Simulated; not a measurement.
Geometry relaxation, with input and output: Ge15SbTe16 (part 1 of 4)

- system: Ge15SbTe16 (R3m, 32 atoms in the cell)
- method: DFT PBE+D3(BJ), scalar-relativistic, plane waves, PAW, no spin polarisation

The structure was built on a prototype by a generator; it need not be a known phase. Figures and captions count atoms from 1; the log counts them from 0 in places.

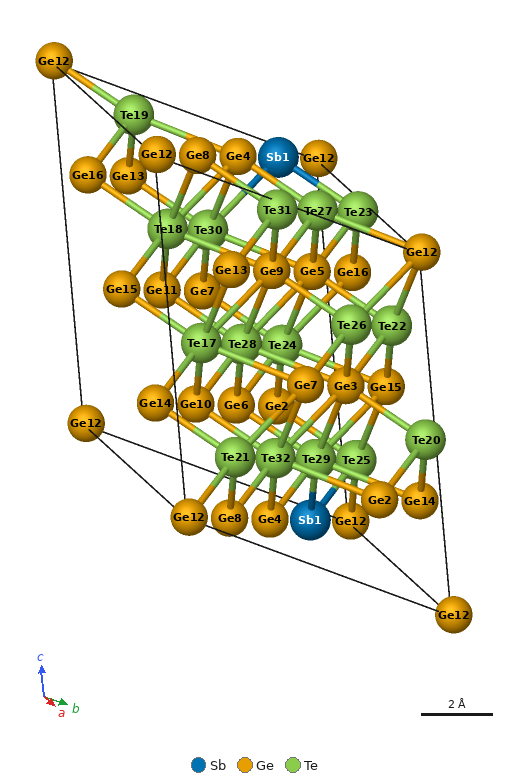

The starting structure (ball-and-stick view of the cell of the calculation, seen slightly off an axis; atoms are numbered from 1 in the order of the input). Near neighbours in the crystal (not all of them lie inside the picture): Sb has 6 Te at 2.82 to 3.31 Å; Ge has 6 Te at 2.82 to 3.31 Å; Te has 6 Ge at 2.82 to 3.31 Å; Te has 5 Ge at 2.82 to 3.31 Å and 1 Sb at 2.82 to 3.31 Å.

### Input file
```yaml
crystal:
  lattice:
    - [8.40365914, -4.85185486, -3.6903051]
    - [-8.40365914, -4.85185486, -3.6903051]
    - [0.0, 9.70370973, -3.6903051]
  atoms:
    - { symbol: Sb, position: [0.25777681, 0.75777681, 0.00777681] }
    - { symbol: Ge, position: [0.00777681, 0.75777681, 0.25777681] }
    - { symbol: Ge, position: [0.75777681, 0.75777681, 0.50777681] }
    - { symbol: Ge, position: [0.50777681, 0.50777681, 0.00777681] }
    - { symbol: Ge, position: [0.50777681, 0.75777681, 0.75777681] }
    - { symbol: Ge, position: [0.25777681, 0.50777681, 0.25777681] }
    - { symbol: Ge, position: [0.00777681, 0.50777681, 0.50777681] }
    - { symbol: Ge, position: [0.75777681, 0.25777681, 0.00777681] }
    - { symbol: Ge, position: [0.75777681, 0.50777681, 0.75777681] }
    - { symbol: Ge, position: [0.50777681, 0.25777681, 0.25777681] }
    - { symbol: Ge, position: [0.25777681, 0.25777681, 0.50777681] }
    - { symbol: Ge, position: [0.00777681, 0.00777681, 0.00777681] }
    - { symbol: Ge, position: [0.00777681, 0.25777681, 0.75777681] }
    - { symbol: Ge, position: [0.75777681, 0.00777681, 0.25777681] }
    - { symbol: Ge, position: [0.50777681, 0.00777681, 0.50777681] }
    - { symbol: Ge, position: [0.25777681, 0.00777681, 0.75777681] }
    - { symbol: Te, position: [0.72122319, 0.22122319, 0.47122319] }
    - { symbol: Te, position: [0.47122319, 0.22122319, 0.72122319] }
    - { symbol: Te, position: [0.22122319, 0.22122319, 0.97122319] }
    - { symbol: Te, position: [0.97122319, 0.97122319, 0.47122319] }
    - { symbol: Te, position: [0.97122319, 0.22122319, 0.22122319] }
    - { symbol: Te, position: [0.72122319, 0.97122319, 0.72122319] }
    - { symbol: Te, position: [0.47122319, 0.97122319, 0.97122319] }
    - { symbol: Te, position: [0.22122319, 0.72122319, 0.47122319] }
    - { symbol: Te, position: [0.22122319, 0.97122319, 0.22122319] }
    - { symbol: Te, position: [0.97122319, 0.72122319, 0.72122319] }
    - { symbol: Te, position: [0.72122319, 0.72122319, 0.97122319] }
    - { symbol: Te, position: [0.47122319, 0.47122319, 0.47122319] }
    - { symbol: Te, position: [0.47122319, 0.72122319, 0.22122319] }
    - { symbol: Te, position: [0.22122319, 0.47122319, 0.72122319] }
    - { symbol: Te, position: [0.97122319, 0.47122319, 0.97122319] }
    - { symbol: Te, position: [0.72122319, 0.47122319, 0.22122319] }
basis:
  ecutwfc: 420
kpoints:
  mp_grid: { grid: [3, 3, 3] }
hamiltonian:
  xc: pbe
  dispersion: d3bj
scf:
  occupations: { method: gaussian, width: 0.1 }
output:
  forces: true
  stress: true
  eigenvalues: true
relax:
  adjacent_minimum: "off"
  f_tol: 0.05
  max_steps: 80
  cell: { stress_tol: 0.5 }
```

Machine: 8 threads of AMD EPYC (Zen 5), 32 GiB of memory available, shared host.

Command:
```bash
dft run input.yaml --threads 8 --pin off --max-ram 22528MiB --backend cpu --events-out ev --progress --plain --runs-dir out
```

### The program's output
```
Engine: dft, x86_64-unknown-linux-gnu
Pseudopotentials: kind: paw
Pseudopotential: Sb, paw, valence charge 15, recommended cutoff 420 eV (normal), Sb.paw
Pseudopotential: Ge, paw, valence charge 14, recommended cutoff 420 eV (normal), Ge.paw
Pseudopotential: Te, paw, valence charge 16, recommended cutoff 420 eV (normal), Te.paw
Functional definition: PBE
  parameter kappa = 0.804
  parameter beta = 0.06672455060314922
  exchange = pbe_x(kappa = kappa, mu = beta*pi^2/3)
  correlation = pbe_c(beta = beta)
Crystal: 32 atoms, lattice volume = 902.796 Å³
Basis set: ecut = 420 eV, 17665 PW (Γ), exchange–correlation on 144×144×144 points (8 copies of the dense FFT grid, shifted against one another)
Bands: 289, of which v1, the nominal top of the filled ones, is band 241 counted from 1 (240 counted from 0)
Symmetry: 6 space group operations
Space group: R3m (ITA 160), of the structure as read, at distance tolerance 9.7e-5 Å
k-points: 6 of 27 (time reversal used)
Non-local potential: Sb, projectors of the file, l = 0: 2, l = 1: 2, l = 2: 2, l = 3: 2
Non-local potential: Ge, projectors of the file, l = 0: 2, l = 1: 2, l = 2: 3, l = 3: 1
Non-local potential: Te, projectors of the file, l = 0: 2, l = 1: 2, l = 2: 2, l = 3: 2
PAW form: soft (Blöchl's): semilocal exchange-correlation on the pseudo side does not see the compensation charge
PAW one-centre angular grid: Sb, 590 points (default); XC on 64 Gauss nodes
PAW one-centre angular grid: Ge, 590 points (default); XC on 64 Gauss nodes
PAW one-centre angular grid: Te, 590 points (default); XC on 64 Gauss nodes
Initial density: superposition of atomic densities (neutral atoms: chi_scale 0, normalization atom), corrected by the library's trained network
Initial wavefunctions: pseudopotential atomic-orbital guess
Functional: x = pbe(κ = 0.804, μ = 0.2195149727645171), c = pbe(β = 0.06672455060314922)
SCF iter   1: F=—  HF=-182603.171069 eV  |F-HF|=—  |Δ(HF+E_count)|=         —  Δρ=1.78e-3  dr2=5.78e-2  ethr=1.77e-3  ⟨swp⟩=6.2  Hψ=6474  notcnv=0  defer=16
preconditioner: auto → Kerker (q_TF=auto, 2.457 Å⁻¹)  [metal: Δε(μ)=0.078 eV  Ē_g=8.338 eV  σ=0.100 eV  W_gap=0.42  n_scr=218 (ndim 8)  ℏωp=15.7 eV  f_vac=0.009  D(μ)=6.89/eV (n_scr^D=18)]
SCF iter   2: F=—  HF=-182603.145922 eV  |F-HF|=—  |Δ(HF+E_count)|=   2.51e-2  Δρ=1.04e-3  dr2=2.27e-2  ethr=1.20e-5  ⟨swp⟩=2.0  Hψ=2960  notcnv=0  defer=19
SCF iter   3: F=—  HF=-182603.143035 eV  |F-HF|=—  |Δ(HF+E_count)|=   2.89e-3  Δρ=2.68e-4  dr2=1.67e-3  ethr=4.72e-6  ⟨swp⟩=3.0  Hψ=2650  notcnv=0  defer=19
SCF iter   4: F=—  HF=-182603.142641 eV  |F-HF|=—  |Δ(HF+E_count)|=   3.95e-4  Δρ=1.36e-4  dr2=4.82e-4  ethr=3.48e-7  ⟨swp⟩=2.0  Hψ=2487  notcnv=0  defer=19
SCF iter   5: F=—  HF=-182603.142606 eV  |F-HF|=—  |Δ(HF+E_count)|=   3.42e-5  Δρ=5.43e-5  dr2=6.91e-5  ethr=1.00e-7  ⟨swp⟩=2.0  Hψ=2491  notcnv=0  defer=19
SCF iter   6: F=—  HF=-182603.142525 eV  |F-HF|=—  |Δ(HF+E_count)|=   8.17e-5  Δρ=3.22e-5  dr2=1.67e-5  ethr=1.44e-8  ⟨swp⟩=2.0  Hψ=2104  notcnv=0  defer=19
SCF iter   7: F=—  HF=-182603.142522 eV  |F-HF|=—  |Δ(HF+E_count)|=   2.95e-6  Δρ=1.24e-5  dr2=3.47e-6  ethr=3.47e-9  ⟨swp⟩=2.0  Hψ=2101  notcnv=0  defer=19
SCF iter   8: F=—  HF=-182603.142522 eV  |F-HF|=—  |Δ(HF+E_count)|=   2.51e-7  Δρ=3.59e-6  dr2=2.53e-7  ethr=7.22e-10  ⟨swp⟩=2.0  Hψ=1915  notcnv=0  defer=19
SCF iter   9: F=-182603.142522 eV  HF=-182603.142522 eV  |F-HF|=1.44e-8  |Δ(HF+E_count)|=   5.28e-8  Δρ=1.42e-6  dr2=3.70e-8  ethr=2.08e-11  ⟨swp⟩=11.5  Hψ=8456  notcnv=0
WARN: dispersion: an atom stands within reach of a switch of its C6 between two reference coordination numbers of its element: through that C6 alone, e_disp changes by 0.025 eV or more while the distances to its neighbours run over a stretch of 0.05 Å that contains this geometry (sites counted from 0 in the run's list of atoms or, in a supercell that it derives, in that cell's: here a list of 32) — site 1 (Ge): coordination number 3.356 (about 3.08 to 3.63 with every neighbour 0.05 Å farther or nearer), switch near 3.408 between the references 2.919 (weight 0.60) and 3.897 (weight 0.40), e_disp changing by some 0.04 eV; site 2 (Ge): coordination number 3.346 (about 3.07 to 3.62 with every neighbour 0.05 Å farther or nearer), switch near 3.408 between the references 2.919 (weight 0.62) and 3.897 (weight 0.38), e_disp changing by some 0.04 eV; site 3 (Ge): coordination number 3.356 (about 3.08 to 3.63 with every neighbour 0.05 Å farther or nearer), switch near 3.408 between the references 2.919 (weight 0.60) and 3.897 (weight 0.40), e_disp changing by some 0.04 eV; site 4 (Ge): coordination number 3.356 (about 3.08 to 3.63 with every neighbour 0.05 Å farther or nearer), switch near 3.408 between the references 2.919 (weight 0.60) and 3.897 (weight 0.40), e_disp changing by some 0.04 eV; and 11 more; some 0.57 eV in sum. This is how the published method behaves, and the energy and the forces stay consistent. Where you compare this geometry's total energy with another's, compare their components.e_disp too, and, where the geometries are yours to choose, keep both on one side of the switch, which a site's coordination number tells: a relaxation that ends in reach of it can search the other side under relax.adjacent_minimum: search, except where no move that the cell, the constraints and the symmetry allow carries the atom there
SCF 1 converged in 9 iterations: F = -182603.142522 eV  dr2 = 3.70e-8
  greatest PAW one-centre occupation: 0.998 electrons in one spin orbital (limit 2), on the Ge atom at site 5 (counted from 0), in its partial waves of l = 2
relax step   1: F+E_penalty+E_count = -182603.14252202 eV  Δ(F+E_penalty+E_count) = +0.000e0 eV  max|allowed force component| = 1.175e0 eV/Å  Δτ_max = 0.0000 Å  P = +1.279 GPa  Ω = 902.796 Å³  (9 SCF iters, dr2 threshold 1.00e-7 eV, accepted)
Crystal: 32 atoms, lattice volume = 941.224 Å³
Basis set: ecut = 420 eV, 18403 PW (Γ), exchange–correlation on 144×144×144 points (8 copies of the dense FFT grid, shifted against one another)
Initial density: handed on by an earlier stage of this run
Initial wavefunctions: those handed on with the density
iter 1 solved again at ethr=7.00e-5 eV; its pass at ethr=3.10e-3 eV (dr2=3.37e-1 eV) is discarded
SCF iter   1: F=—  HF=-182603.141486 eV  |F-HF|=—  |Δ(HF+E_count)|=         —  Δρ=3.82e-3  dr2=3.51e-1  ethr=7.00e-5  ⟨swp⟩=2.5  Hψ=8101  notcnv=0
preconditioner: auto → LDOS  [insulator: Δε(μ)=0.139 eV  Ē_g=8.130 eV  σ=0.100 eV  W_gap=0.66  n_scr=230 (ndim 8)  ℏωp=15.4 eV  f_vac=0.016  D(μ)=5.85/eV (n_scr^D=18)  ε∞_Penn≈4.6  β→1.0]
SCF iter   2: F=—  HF=-182603.119086 eV  |F-HF|=—  |Δ(HF+E_count)|=   2.24e-2  Δρ=2.29e-3  dr2=1.44e-1  ethr=7.00e-5  ⟨swp⟩=2.8  Hψ=3000  notcnv=0
SCF iter   3: F=—  HF=-182603.090744 eV  |F-HF|=—  |Δ(HF+E_count)|=   2.83e-2  Δρ=8.91e-4  dr2=2.68e-2  ethr=2.99e-5  ⟨swp⟩=2.0  Hψ=2701  notcnv=0
SCF iter   4: F=—  HF=-182603.085142 eV  |F-HF|=—  |Δ(HF+E_count)|=   5.60e-3  Δρ=2.86e-4  dr2=2.48e-3  ethr=5.57e-6  ⟨swp⟩=2.0  Hψ=2847  notcnv=0
SCF iter   5: F=—  HF=-182603.084744 eV  |F-HF|=—  |Δ(HF+E_count)|=   3.99e-4  Δρ=1.18e-4  dr2=6.19e-4  ethr=5.15e-7  ⟨swp⟩=2.0  Hψ=2860  notcnv=0
SCF iter   6: F=—  HF=-182603.084712 eV  |F-HF|=—  |Δ(HF+E_count)|=   3.12e-5  Δρ=6.35e-5  dr2=1.59e-4  ethr=1.29e-7  ⟨swp⟩=2.0  Hψ=1966  notcnv=0
SCF iter   7: F=—  HF=-182603.084692 eV  |F-HF|=—  |Δ(HF+E_count)|=   2.04e-5  Δρ=3.34e-5  dr2=4.06e-5  ethr=3.32e-8  ⟨swp⟩=2.0  Hψ=2122  notcnv=0
SCF iter   8: F=—  HF=-182603.084687 eV  |F-HF|=—  |Δ(HF+E_count)|=   5.35e-6  Δρ=1.54e-5  dr2=5.88e-6  ethr=8.44e-9  ⟨swp⟩=2.0  Hψ=2122  notcnv=0
SCF iter   9: F=-182603.084686 eV  HF=-182603.084687 eV  |F-HF|=7.27e-7  |Δ(HF+E_count)|=   6.50e-8  Δρ=8.38e-6  dr2=1.56e-6  ethr=6.65e-10  ⟨swp⟩=7.0  Hψ=6832  notcnv=0
WARN: dispersion: an atom stands within reach of a switch of its C6 between two reference coordination numbers of its element: through that C6 alone, e_disp changes by 0.025 eV or more while the distances to its neighbours run over a stretch of 0.05 Å that contains this geometry (sites counted from 0 in the run's list of atoms or, in a supercell that it derives, in that cell's: here a list of 32) — site 1 (Ge): coordination number 3.136 (about 2.85 to 3.42 with every neighbour 0.05 Å farther or nearer), switch near 3.408 between the references 2.919 (weight 0.89) and 3.897 (weight 0.11), e_disp changing by some 0.03 eV; site 2 (Ge): coordination number 3.345 (about 3.04 to 3.65 with every neighbour 0.05 Å farther or nearer), switch near 3.408 between the references 2.919 (weight 0.62) and 3.897 (weight 0.38), e_disp changing by some 0.04 eV; site 7 (Ge): coordination number 3.345 (about 3.04 to 3.65 with every neighbour 0.05 Å farther or nearer), switch near 3.408 between the references 2.919 (weight 0.62) and 3.897 (weight 0.38), e_disp changing by some 0.04 eV; site 10 (Ge): coordination number 3.345 (about 3.04 to 3.65 with every neighbour 0.05 Å farther or nearer), switch near 3.408 between the references 2.919 (weight 0.62) and 3.897 (weight 0.38), e_disp changing by some 0.04 eV; and 8 more; some 0.41 eV in sum. This is how the published method behaves, and the energy and the forces stay consistent. Where you compare this geometry's total energy with another's, compare their components.e_disp too, and, where the geometries are yours to choose, keep both on one side of the switch, which a site's coordination number tells: a relaxation that ends in reach of it can search the other side under relax.adjacent_minimum: search, except where no move that the cell, the constraints and the symmetry allow carries the atom there
SCF 2 converged in 9 iterations: F = -182603.084686 eV  dr2 = 1.56e-6
[... from here on the iterations of each SCF are left out, up to the last one ...]
relax step   2: F+E_penalty+E_count = -182603.08468595 eV  Δ(F+E_penalty+E_count) = +5.784e-2 eV  max|allowed force component| = 3.657e-1 eV/Å  Δτ_max = 0.1979 Å  P = -2.112 GPa  Ω = 941.224 Å³  energy of the carried Pulay correction = -6.130e-3 eV  (9 SCF iters, dr2 threshold 3.20e-6 eV, rejected (line search))
Crystal: 32 atoms, lattice volume = 912.111 Å³
Basis set: ecut = 420 eV, 17821 PW (Γ), exchange–correlation on 144×144×144 points (8 copies of the dense FFT grid, shifted against one another)
preconditioner: auto → Resta (q_TF=auto, 2.452 Å⁻¹)  ε∞=4.6  [insulator: Δε(μ)=0.131 eV  Ē_g=8.269 eV  σ=0.100 eV  W_gap=0.64  n_scr=218 (ndim 8)  ℏωp=15.6 eV  f_vac=0.007  D(μ)=6.65/eV (n_scr^D=18)  ε∞_Penn≈4.6]
WARN: dispersion: an atom stands within reach of a switch of its C6 between two reference coordination numbers of its element: through that C6 alone, e_disp changes by 0.025 eV or more while the distances to its neighbours run over a stretch of 0.05 Å that contains this geometry (sites counted from 0 in the run's list of atoms or, in a supercell that it derives, in that cell's: here a list of 32) — site 1 (Ge): coordination number 3.304 (about 3.02 to 3.59 with every neighbour 0.05 Å farther or nearer), switch near 3.408 between the references 2.919 (weight 0.69) and 3.897 (weight 0.31), e_disp changing by some 0.04 eV; site 2 (Ge): coordination number 3.350 (about 3.06 to 3.64 with every neighbour 0.05 Å farther or nearer), switch near 3.408 between the references 2.919 (weight 0.61) and 3.897 (weight 0.39), e_disp changing by some 0.04 eV; site 3 (Ge): coordination number 3.304 (about 3.02 to 3.59 with every neighbour 0.05 Å farther or nearer), switch near 3.408 between the references 2.919 (weight 0.69) and 3.897 (weight 0.31), e_disp changing by some 0.04 eV; site 4 (Ge): coordination number 3.304 (about 3.02 to 3.59 with every neighbour 0.05 Å farther or nearer), switch near 3.408 between the references 2.919 (weight 0.69) and 3.897 (weight 0.31), e_disp changing by some 0.04 eV; and 11 more; some 0.58 eV in sum. This is how the published method behaves, and the energy and the forces stay consistent. Where you compare this geometry's total energy with another's, compare their components.e_disp too, and, where the geometries are yours to choose, keep both on one side of the switch, which a site's coordination number tells: a relaxation that ends in reach of it can search the other side under relax.adjacent_minimum: search, except where no move that the cell, the constraints and the symmetry allow carries the atom there
SCF 3 converged in 9 iterations: F = -182603.385274 eV  dr2 = 7.09e-9
relax step   3: F+E_penalty+E_count = -182603.38527369 eV  Δ(F+E_penalty+E_count) = -2.428e-1 eV  max|allowed force component| = 3.715e-1 eV/Å  Δτ_max = 0.0964 Å  P = +0.251 GPa  Ω = 912.111 Å³  energy of the carried Pulay correction = -1.510e-3 eV  (9 SCF iters, accepted)
```

Run time: the PBE+D3(BJ) cell relaxation behind this (32 atoms in its input) took 87 s (wall time) on 8 threads of AMD EPYC 9R45 (Zen 5). The machine was shared, so the time is rough. The program was a development build.
